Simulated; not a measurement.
BClFH2NOSi (SMILES N[Si]1(Cl)OB1F)

Input

```
crystal:
  periodic: [false, false, false]
  atoms:
    - { symbol: "N", position_ang: [-0.622, -1.42, 0.5164] }
    - { symbol: Si, position_ang: [0.5434, -0.0708, 0.3987] }
    - { symbol: Cl, position_ang: [2.4823, -0.5836, 0.8782] }
    - { symbol: O, position_ang: [0.6177, 0.5432, -1.1665] }
    - { symbol: B, position_ang: [0.0407, 1.6779, -0.4293] }
    - { symbol: F, position_ang: [-0.9521, 2.7437, -0.2836] }
    - { symbol: H, position_ang: [-1.08966, -1.25459, 1.48171] }
    - { symbol: H, position_ang: [-0.05857, -2.26321, 0.62209] }
basis:
  gaussian: { orbitals: def2-SVP }
hamiltonian:
  xc: pbe0
  dispersion: d4
relax:
  f_tol: 0.015
  max_steps: 40
output:
  orbitals: {}
```

Run with:

```sh
dft run input.yaml --threads 2 --pin off --max-ram 3072MiB --backend cpu --events-out ev --progress --plain --runs-dir out
```

The fields are those of the relaxed geometry.

Computed with an electronic-structure code, RKS PBE0-D4/def2-SVP.

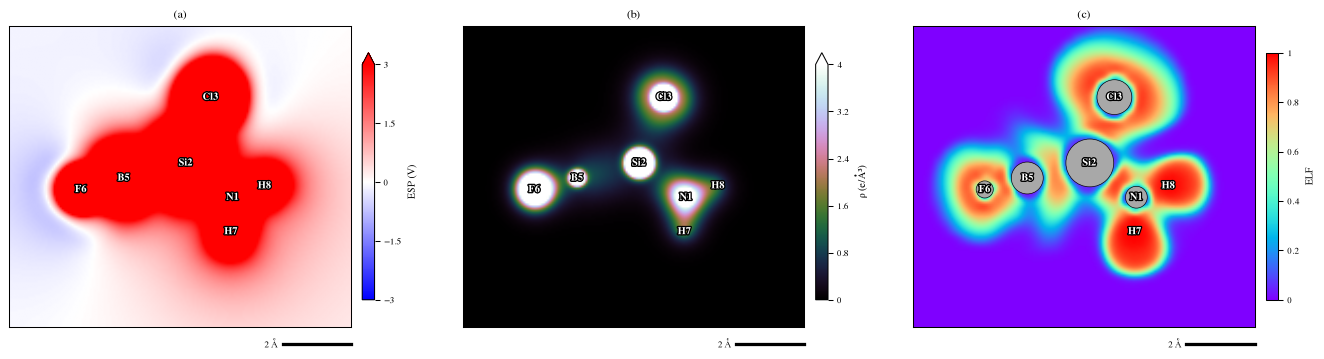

Figure 1. (a) molecular electrostatic potential; (b) electron density; (c) ELF on the plane of atoms N1, Si2 and Cl3. Grey discs cover the atomic cores in the ELF map.

Describe what can be read from this map.

Answer. The section cuts through N, Si, Cl, B, F and H sites.
B–F (1.31 Å): the density is about 2.2 e/Å³ at the midpoint; the ELF peaks at about 0.85 between the atoms (a shared but strongly polarised pair).
Si–N (1.69 Å): ρ is about 1.1 e/Å³ halfway; the ELF peaks at about 0.90 between the atoms: a shared but strongly polarised pair.
Si–B (1.89 Å): the density is about 0.74 e/Å³ at the midpoint; the ELF peaks at about 0.70 between the atoms.
Si–Cl (2.05 Å): the density is about 0.87 e/Å³ at the midpoint; the ELF peaks at about 0.90 between the atoms (a polar covalent bond).
N–H (1.01 Å): ρ is about 2.8 e/Å³ halfway; the ELF climbs to about 1 towards the hydrogen, as it does in any bond to H (an ordinary covalent bond to hydrogen).
The ELF also peaks beside F6 and Cl3, away from the bonds: lone-pair regions.
In this plane, outside the dense part of the molecule, the potential is most negative (−0.7 V) near F6.

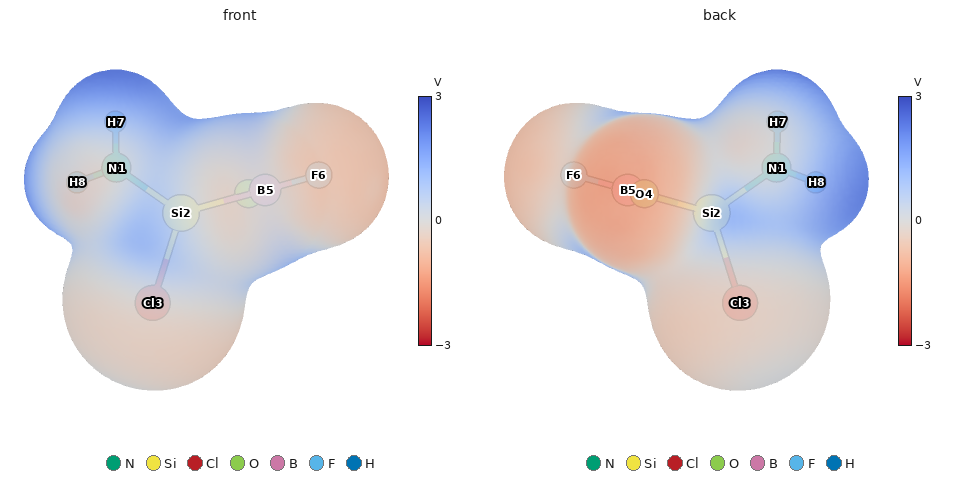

Figure 2. The molecular electrostatic potential painted on the density surface at 0.002 e/bohr³, seen from the front and from behind; red is negative and blue positive.

Where is the surface potential most negative and most positive?

Answer. The most negative region (about −1.3 V) lies over O4, the most positive (about +2.2 V) over H7. O4 is a likely acceptor of a hydrogen bond.

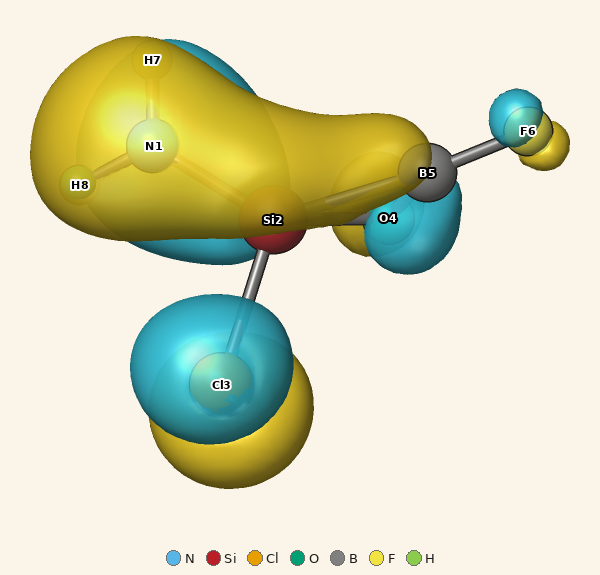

Figure 3. The HOMO−1 at ±0.08 Å⁻³ᐟ² (yellow and cyan are the two phases), seen at a tilt.

What is the character of this orbital?

Answer. Its weight (Hirshfeld) is mainly on N1 (about 55 %), Cl3 (about 15 %) and Si2 (about 15 %). Its energy is −8.57 eV.

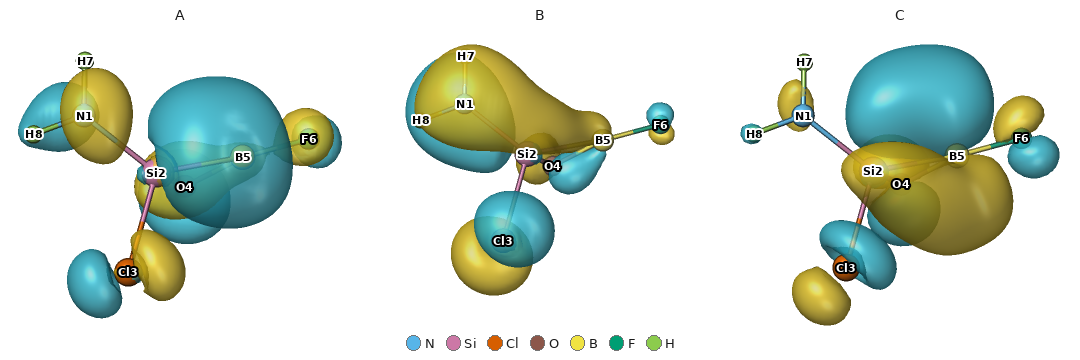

Figure 4. Three frontier orbitals at ±0.1 Å⁻³ᐟ² (yellow and cyan are the two phases), in no order.

Order the three orbitals by energy and name them.

Answer. B is the HOMO−1 (−8.57 eV). By Hirshfeld shares it lies mainly on N1 (about 55 %), Cl3 (about 15 %) and Si2 (about 15 %). A is the HOMO (−7.27 eV). Its weight (Hirshfeld) is mainly on Si2 (about 25 %), O4 (about 25 %), B5 (about 25 %), N1 (about 10 %) and Cl3 (about 5 %). C is the LUMO (−0.35 eV). By Hirshfeld shares it lies mainly on B5 (about 35 %), Si2 (about 30 %), O4 (about 20 %), Cl3 (about 10 %) and F6 (about 5 %).

What is the HOMO–LUMO gap?

Answer. 6.92 eV between the orbital energies.

The PBE0-D4/def2-SVP relaxation behind this (8 atoms in its input) took 42 s (wall time) on 2 threads of AMD EPYC 7R13 (Zen 3), with a peak memory of 0.25 GiB. The host was shared, and the program was a development build.
